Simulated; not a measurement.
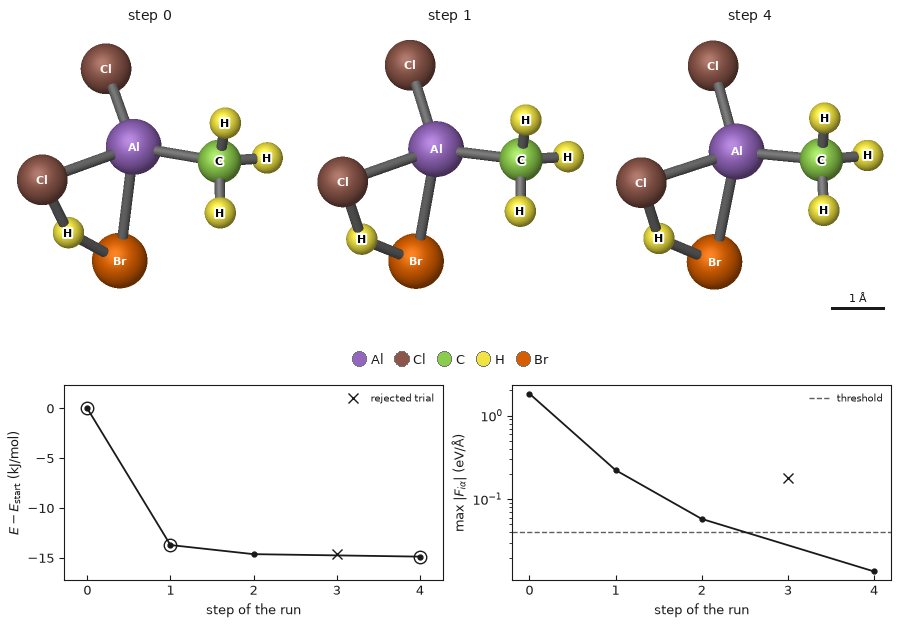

Frames of a constrained relaxation of CH₄AlBrCl₂, marked on the history of the run. Style: ball-and-stick. Shown at a tilt.

The reaction that was planned forms Al1–Br6, Cl2–H5 and breaks Al1–Cl2, H5–Br6 (atoms numbered from 1 in input order).

All numbers below come from an electronic-structure code, RKS PBE0-D4/def2-SVP. Set-up: held fixed: the distance between atoms 1 (Al) and 6 (Br), the distance between atoms 2 (Cl) and 5 (H), the distance between atoms 1 (Al) and 2 (Cl), the distance between atoms 5 (H) and 6 (Br), counting from 1; force threshold 0.04 eV/Å; at most 150 steps.

What happens along the run?

Answer. After 3 accepted moves (4 points after the start) the energy has fallen by 14.9 kJ/mol. Largest force component left free by the constraints: 1.8 eV/Å at the start, 0.014 eV/Å at the end. The line search rejected the trial step at point 3 of the run, counted from 0. The atom that moves furthest after the best rigid fit is an H atom (0.22 Å). By element the largest moves are H 0.22 Å, Cl 0.17 Å, Al 0.12 Å, Br 0.11 Å, C 0.05 Å. Among the contacts that change: Al–Cl 2.033 → 2.108 Å, Al–C 1.979 → 1.931 Å, C–H 1.093 → 1.102 Å. Bond angles that change, for instance: Cl–H–Br 156.0° → 146.4°, C–Al–Cl 131.1° → 124.0°, C–Al–Br 103.2° → 110.3°. From step 0 to 1: an H atom moves most (0.18 Å), energy −13.7 kJ/mol. From step 1 to 4: an H atom moves most (0.08 Å), energy −1.16 kJ/mol.

The PBE0-D4/def2-SVP run behind this (9 atoms in its input) took 9.5 s of wall time on 8 threads of Arm Neoverse V1. The command was `dft run in.yaml --threads 8 --pin off --events-out ev --progress --plain --max-ram 19148MiB`. The host was shared, and the program was a development build.
